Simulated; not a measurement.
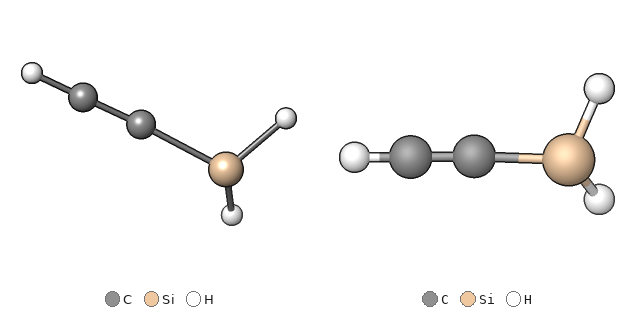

Two views of one molecule.

The species is neutral and a spin doublet. The computed structure is the end point of a PBE0-D4/def2-TZVP optimisation. No frequency run is at hand to confirm it as a minimum.

What does the picture show?

It has 6 atoms: 2 carbon, 3 hydrogen and 1 silicon (C2H3Si). This geometry has Cs symmetry. It is an open-shell species. Coordination: 2 C linear; 1 Si trigonal pyramidal.

More results for the same structure follow; atom numbers are the same in all pictures, views and colours differ.

## Electronic properties

No frequency run is at hand to confirm it as a minimum. Method: UHF-CCSD(T), frozen core/def2-TZVPP.

What does the calculation give?

- ⟨S²⟩ of the determinant: 0.847
- T1 diagnostic: 0.030

## Dipole moment

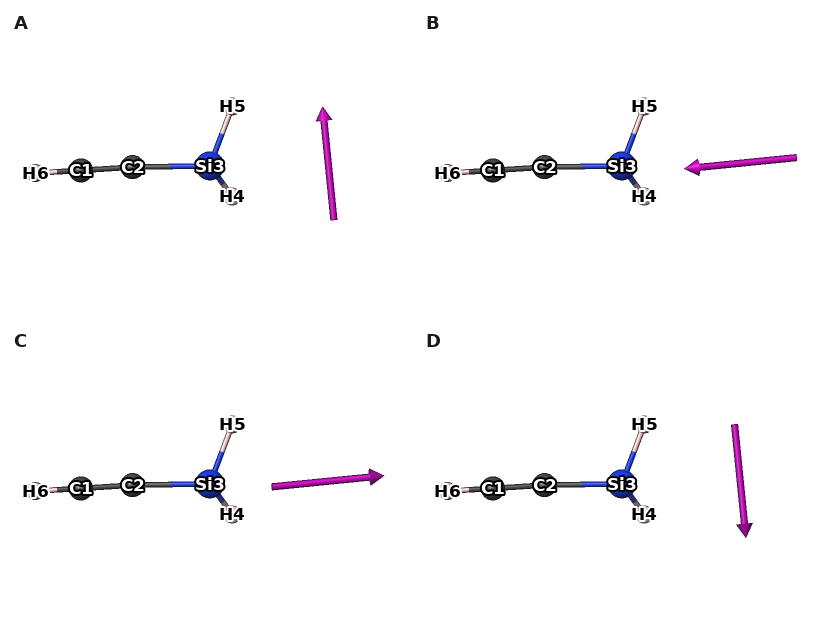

The same molecule four times, each with an arrow. No frequency run is at hand to confirm it as a minimum. Properties computed with UKS PBE0-D4/def2-TZVP.

Which arrow points along the dipole moment, from the negative to the positive end?

Answer. B. The dipole moment is 0.47 D; it points from the side of H4, H5 to the side of H6 (the outermost atoms at the two ends).

## Charges

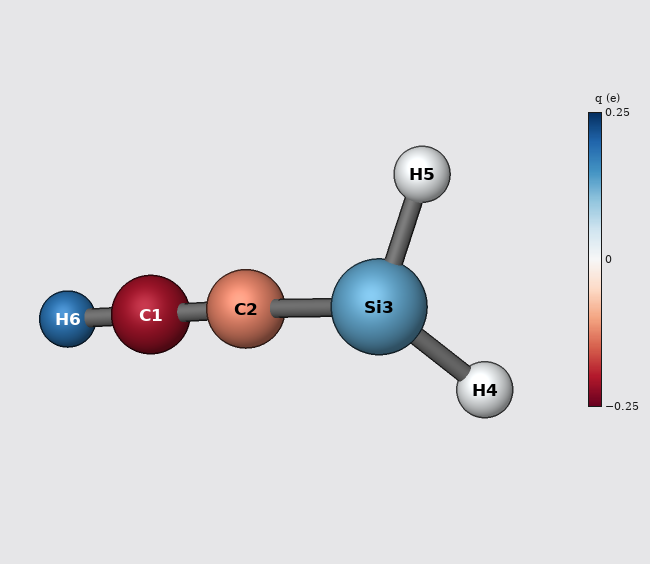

Atoms are coloured by their Mulliken charges. No frequency run is at hand to confirm it as a minimum. Method: UKS PBE0-D4/def2-TZVP.

Give the Mulliken charges atom by atom.

```json
{"atom": "C1", "value (e)": "−0.21"}
{"atom": "C2", "value (e)": "−0.12"}
{"atom": "Si3", "value (e)": "0.13"}
{"atom": "H4", "value (e)": "0.01"}
{"atom": "H5", "value (e)": "0.01"}
{"atom": "H6", "value (e)": "0.19"}
```

Mulliken values depend strongly on the basis set and can even reverse the polarity of a bond.

Wall time of the runs with 6 atoms in the input: PBE0-D4/def2-TZVP, 13 s; CCSD(T)/def2-TZVPP, 35 s. They ran on 2 threads of Arm Neoverse V1. Launch command: `dft run in.yaml --threads 2 --pin off --events-out ev --progress --plain --max-ram 4352MiB`. Each time covers all that its run computed. The hosts were shared, so the times are rough. The program was a development build.
